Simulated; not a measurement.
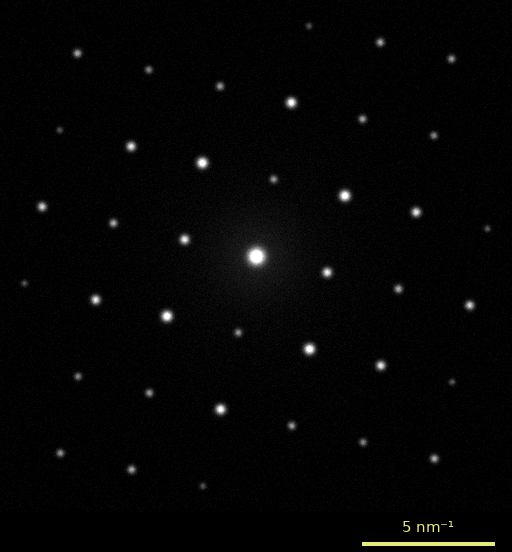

Simulated selected-area electron diffraction pattern (300 kV, kinematic approximation, thin crystal, B = 1 Å² for all atoms).

Phase: PaMnSi, space group P-6m2 (No. 187), a = 4.16 Å, c = 3.35 Å (hexagonal axes). Structure: the end point of a relaxation at fixed volume with the program, DFT PBEsol, scalar-relativistic, plane waves, PAW; the starting structure was generated, so it need not be a known form of this composition.

### Which low-index zone axis gives this pattern?

The spots form a rectangular net whose two shortest vectors correspond to d = 3.61 Å and 3.35 Å, 90.0° apart. They index as 0 1 0 and 0 0 1, so the zone axis is [100] (or an equivalent direction of <100>).

### List the strongest reflections.

Strongest reflections with d > 1.11 Å, one of each family (|F|² from tabulated Gaussian fits of the electron scattering factors, times a small damping for the curvature of the Ewald sphere):

| hkl | d (Å) | I (strongest = 100) |
| --- | --- | --- |
| 0 1 1 | 2.456 | 100 |
| 0 0 2 | 1.676 | 67 |
| 0 1 0 | 3.607 | 43 |
| 0 2 1 | 1.588 | 39 |
| 0 3 0 | 1.202 | 27 |
| 0 2 0 | 1.803 | 14 |

Timing: a run of the PBEsol fixed-volume relaxation behind this (3 atoms in its input) needed 31 s of wall time on 4 threads of Arm Neoverse V1, with a peak memory of 0.54 GiB. Launch command: `dft run input.yaml --threads 4 --pin off --max-ram 4096MiB --backend cpu --events-out ev --progress --plain --runs-dir out`. The host was shared, so the time is rough. The program was a development build.
